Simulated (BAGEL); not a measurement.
# BH3 (borane) at FCI/3-21G (density fitting with qzvpp-jkfit)

Aim: the energy change on altering one bond length of BH3 (borane) at FCI/3-21G (density fitting with qzvpp-jkfit), from 2 runs. 

Program for the calculation: BAGEL 1.2.2.

6 further runs of the same task are left out: 6 set aside as unsound or not needed. Runs told in other sessions of the task aren't counted.

## 1. The molecule

BH3 has 4 atoms, charge 0, and is taken as a singlet. SMILES: `B`. Geometry: relaxed at PBE0-D4/def2-TZVP.

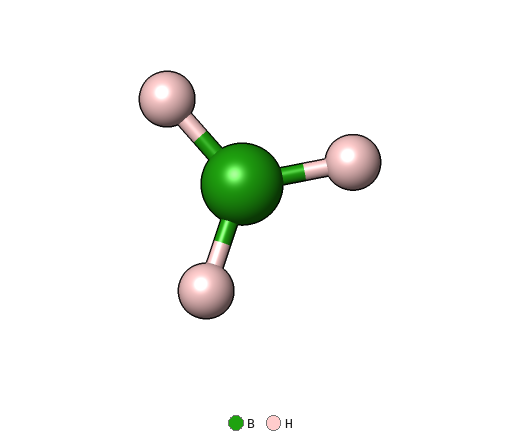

Viewed from a chosen angle; boron green, hydrogen pink.

## 2. A single-point energy at FCI/3-21G (density fitting with qzvpp-jkfit)

Contents of fci.json:

```json
{ "bagel" : [

{
  "title" : "molecule",
  "basis" : "3-21g",
  "df_basis" : "qzvpp-jkfit",
  "angstrom" : "true",
  "geometry" : [
    { "atom" : "B", "xyz" : [    0.013900,   -0.015100,   -0.005100 ] },
    { "atom" : "H", "xyz" : [    0.982200,    0.381700,    0.568800 ] },
    { "atom" : "H", "xyz" : [   -0.276200,   -1.171800,    0.043000 ] },
    { "atom" : "H", "xyz" : [   -0.664400,    0.744900,   -0.626900 ] }
  ]
},
{ "title" : "hf" },
{ "title" : "fci", "nstate" : 1, "ncore" : 1 }

]}
```

Run with:

```bash
$ BAGEL_NUM_THREADS=1 BAGEL fci.json > fci.out
```

Output:

```text
* using 1 threads per process

  ===============================================================
  ===============================================================

  *** Geometry ***

  { "atom" : "B", "xyz" : [      0.026267,     -0.028535,     -0.009638 ] },
  { "atom" : "H", "xyz" : [      1.856089,      0.721308,      1.074876 ] },
  { "atom" : "H", "xyz" : [     -0.521942,     -2.214381,      0.081258 ] },
  { "atom" : "H", "xyz" : [     -1.255534,      1.407657,     -1.184669 ] },

  Number of auxiliary basis functions:      129

  Since a DF basis is specified, we compute 2- and 3-index integrals:
    o Being stored without compression. Storage requirement is 0.000 GB

  Number of basis functions:       15
  Number of electrons      :        8

    * METHOD: MOLECULE                             0.03

  *** RHF ***

  === Nuclear Repulsion ===
     7.4188382348

      * DIIS with orbital gradients will be used.

  === RHF iteration (3-21g) ===
      0        -26.22337676          0.02186834           0.00
      1        -26.23639178          0.00530618           0.00
      2        -26.23726320          0.00037191           0.00
      3        -26.23726923          0.00007064           0.00
      4        -26.23726952          0.00000403           0.00
      5        -26.23726952          0.00000025           0.00
      6        -26.23726952          0.00000001           0.00
    * SCF iteration converged.

    * Permanent dipole moment:
           (   -0.000035,     0.000020,     0.000080) a.u.

    * METHOD: HF                                   0.04

  ---------------------------
        FCI calculation
  ---------------------------

  Performs exactly the same way as Knowles & Handy 1984 CPL

  o alpha-beta strings
      length:           728
  o size of the space
      determinant space:  132496
      spin-adapted space: 41405

  o single displacement lists (alpha)
      length:         13104
  o single displacement lists (beta)
      length:         13104
 Constructing space of all determinants that can formed by removing 1 electron from 3 alpha and 3 beta electrons.

 Space is made up of 4 determinants.
  o forming links

     guess   0:   closed 111...........       open ..............

  === FCI iteration ===

      0  0       -26.23726952     1.04e-03      0.17
      1  0       -26.30556279     3.00e-04      0.17
      2  0       -26.30977841     8.11e-05      0.16
      3  0       -26.31007347     2.11e-05      0.17
      4  0       -26.31009426     5.85e-06      0.19
      5  0       -26.31009582     1.64e-06      0.20
      6  0       -26.31009594     4.92e-07      0.20
      7  0       -26.31009595     1.37e-07      0.16
      8  0       -26.31009595     3.46e-08      0.17
      9  0       -26.31009595     8.63e-09      0.19
     10  0       -26.31009595     2.13e-09      0.16
     11  0       -26.31009595     5.49e-10      0.19
     12  0       -26.31009595     1.34e-10      0.22
     13  0 *     -26.31009595     3.22e-11      0.17

     * ci vector, state   0, <S^2> = 0.0000
       222...........    -0.9791598877
       .222..........     0.0542360994

    * METHOD: FCI                                  2.64

  ===============================================================
```

Wall time 3 s (1 thread of Intel Xeon Platinum 8259CL at 2.50GHz (Skylake/Cascade Lake), shared host); peak memory 0.14 GiB.

## 3. The distorted shape at the same level

Contents of fci.json:

```json
{ "bagel": [

{
  "title": "molecule",
  "basis": "3-21g",
  "df_basis": "qzvpp-jkfit",
  "angstrom": true,
  "geometry": [
    { "atom": "B", "xyz": [    0.158940,    0.563211,   -0.029148 ] },
    { "atom": "H", "xyz": [    1.127240,    0.960011,    0.544752 ] },
    { "atom": "H", "xyz": [   -0.276200,   -1.171800,    0.043000 ] },
    { "atom": "H", "xyz": [   -0.519360,    1.323211,   -0.650948 ] }
  ]
},
{ "title": "hf" },
{ "title": "fci", "nstate": 1, "ncore": 1 }

]}
```

Run with:

```bash
$ BAGEL_NUM_THREADS=1 BAGEL fci.json > fci.out
```

Output:

```text
* using 1 threads per process

  ===============================================================
  ===============================================================

  *** Geometry ***

  { "atom" : "B", "xyz" : [      0.300353,      1.064315,     -0.055082 ] },
  { "atom" : "H", "xyz" : [      2.130175,      1.814158,      1.029432 ] },
  { "atom" : "H", "xyz" : [     -0.521942,     -2.214381,      0.081258 ] },
  { "atom" : "H", "xyz" : [     -0.981448,      2.500506,     -1.230113 ] },

  Number of auxiliary basis functions:      129

  Since a DF basis is specified, we compute 2- and 3-index integrals:
    o Being stored without compression. Storage requirement is 0.000 GB

  Number of basis functions:       15
  Number of electrons      :        8

    * METHOD: MOLECULE                             0.02

  *** RHF ***

  === Nuclear Repulsion ===
     6.5748026544

      * DIIS with orbital gradients will be used.

  === RHF iteration (3-21g) ===
      0        -26.14424769          0.02408992           0.00
      1        -26.16210221          0.00673982           0.00
      2        -26.16353294          0.00126528           0.00
      3        -26.16359297          0.00014739           0.00
      4        -26.16359410          0.00001076           0.00
      5        -26.16359411          0.00000153           0.00
      6        -26.16359411          0.00000015           0.00
      7        -26.16359411          0.00000003           0.00
      8        -26.16359411          0.00000000           0.00
    * SCF iteration converged.

    * Permanent dipole moment:
           (   -0.086423,    -0.344471,     0.014386) a.u.

    * METHOD: HF                                   0.04

  ---------------------------
        FCI calculation
  ---------------------------

  Performs exactly the same way as Knowles & Handy 1984 CPL

  o alpha-beta strings
      length:           728
  o size of the space
      determinant space:  132496
      spin-adapted space: 41405

  o single displacement lists (alpha)
      length:         13104
  o single displacement lists (beta)
      length:         13104
 Constructing space of all determinants that can formed by removing 1 electron from 3 alpha and 3 beta electrons.

 Space is made up of 4 determinants.
  o forming links

     guess   0:   closed 111...........       open ..............

  === FCI iteration ===

      0  0       -26.16359411     1.02e-03      0.16
      1  0       -26.24142347     3.61e-04      0.15
      2  0       -26.24867222     1.23e-04      0.16
      3  0       -26.24944376     3.71e-05      0.16
      4  0       -26.24951763     1.09e-05      0.18
      5  0       -26.24952365     3.09e-06      0.15
      6  0       -26.24952414     9.34e-07      0.17
      7  0       -26.24952418     2.96e-07      0.16
      8  0       -26.24952419     9.13e-08      0.16
      9  0       -26.24952419     2.50e-08      0.16
     10  0       -26.24952419     6.62e-09      0.16
     11  0       -26.24952419     1.73e-09      0.19
     12  0       -26.24952419     4.42e-10      0.24
     13  0       -26.24952419     1.12e-10      0.19
     14  0 *     -26.24952419     3.79e-11      0.16

     * ci vector, state   0, <S^2> = -0.0000
       222...........     0.9636169875
       22..2.........    -0.1692927889
       .222..........    -0.0545863128

    * METHOD: FCI                                  2.70

  ===============================================================
```

It took 3.3 s on 1 thread of Intel Xeon Platinum 8259CL at 2.50GHz (Skylake/Cascade Lake), shared host; peak memory 0.14 GiB.

## 4. Outcome

Level: FCI/3-21G (density fitting with qzvpp-jkfit), 1 core orbital frozen.

| quantity | value |
| --- | --- |
| first shape: total energy | -26.31010 Eh |
| distorted shape: total energy | -26.24952 Eh |
| energy change with the B1–H3 bond stretched from 1.193 to 1.790 Å | 1.648 eV |

In words: With the B1–H3 bond stretched from 1.193 to 1.790 Å the energy rises by 1.65 eV (159 kJ/mol). The first shape isn't relaxed at this level, so the change isn't measured from a minimum.
